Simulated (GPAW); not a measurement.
# Deformation density of Ba₃PbO

Ba₃PbO (space group Pm3̄m, No. 221); a = 5.534 Å. Plotted is the PBE density from GPAW (a 550 eV cutoff and 4 × 4 × 4 k-points) minus the superposed densities of free spherical atoms, in a plane that holds the shortest Ba–O distance. The cell and the atoms were relaxed with PBE first. Red marks more electrons than in the free atoms, blue fewer; grey discs hide the 0.65 Å about each nucleus in or near the plane.

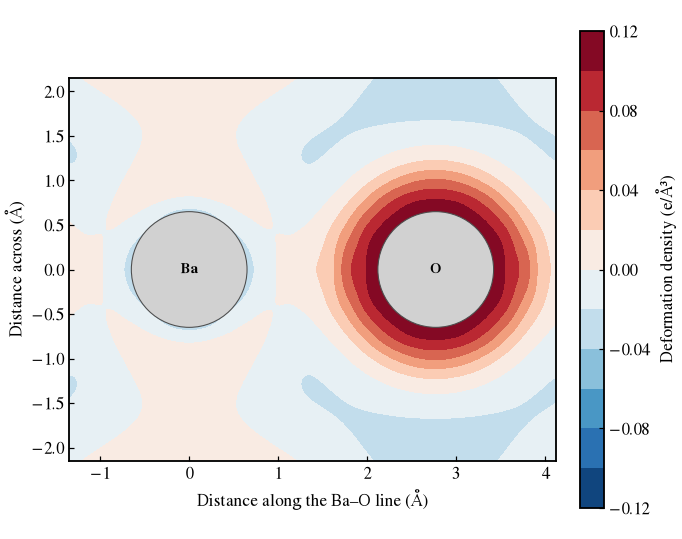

Ba and O are 2.77 Å apart. Halfway between them the deformation density is 0.021 e/Å³. Hardly any density gathers halfway, as is usual where the bonding is mostly ionic. Counted over the region closer to an atom than to any other, the charges are O −0.45 e, Pb −0.33 e and Ba +0.26 e (positive where electrons were lost). Charges counted in this way are much smaller than oxidation numbers. The structure is taken as given: this run doesn't tell whether it is the form that the compound takes at room conditions.

Values given without a source come from calculations.

Run time: 9.5 s on 4 MPI ranks of Intel Xeon 6975P-C (Granite Rapids), shared host (GPAW, SCF and density, PBE, Ba3PbO, 5 atoms, k-mesh 4×4×4, cutoff 550 eV).
